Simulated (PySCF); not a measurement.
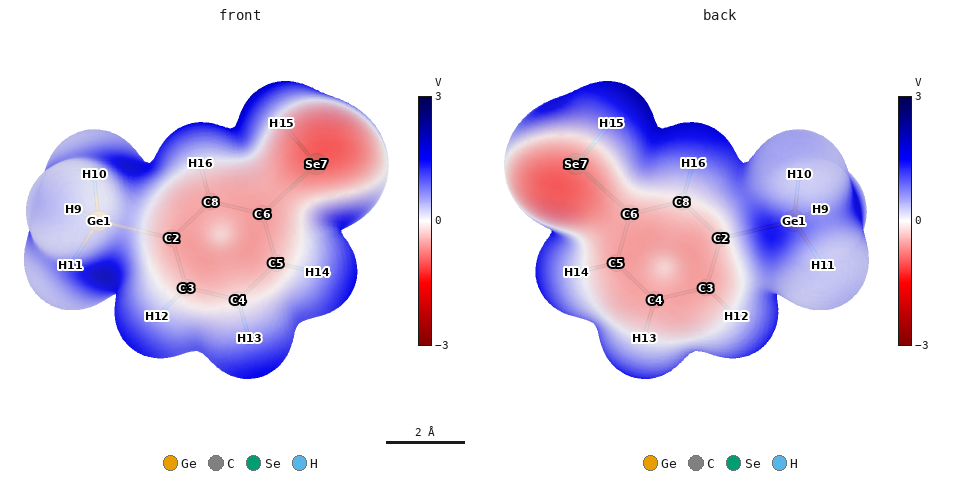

C6H8GeSe (SMILES [GeH3][c]1cccc([SeH])c1). The electrostatic potential painted on the density surface at 0.004 e/bohr³, seen from the front and from behind; red is negative and blue positive.

Geometry: GFN2-xTB.

Theory: PySCF, mPW1PW91/pcSseg-1, SCF density, in a dichloromethane solvent model, non-relativistic.

```xyz
16

Ge   -2.5362    0.7224   -0.1879
C    -0.7271   -0.0010   -0.0396
C    -0.5262   -1.3631    0.1529
C     0.7518   -1.8777    0.2777
C     1.8470   -1.0362    0.2116
C     1.6552    0.3249    0.0170
Se    3.2011    1.4585   -0.0738
C     0.3743    0.8389   -0.1080
H    -3.1768    0.8665    1.1553
H    -2.5018    2.0726   -0.8262
H    -3.4036   -0.1832   -0.9989
H    -1.3828   -2.0225    0.2026
H     0.8990   -2.9376    0.4268
H     2.8501   -1.4301    0.3080
H     2.4416    2.6747   -0.2668
H     0.2269    1.9017   -0.2621
```

**Where is the surface potential most negative and most positive?**

The most negative region (about −1.0 V, or −23 kcal/mol for a unit charge) lies over Se7, the most positive (about +2.0 V, or +46 kcal/mol for a unit charge) over Ge1 and H15.

Timing: the mPW1PW91/pcSseg-1 NMR shielding run behind this (16 atoms in its input) took 3.4 min on one thread of Intel Xeon at 2.5 GHz, with a peak memory of 1.2 GiB. The host was shared with other jobs, which can slow a run.
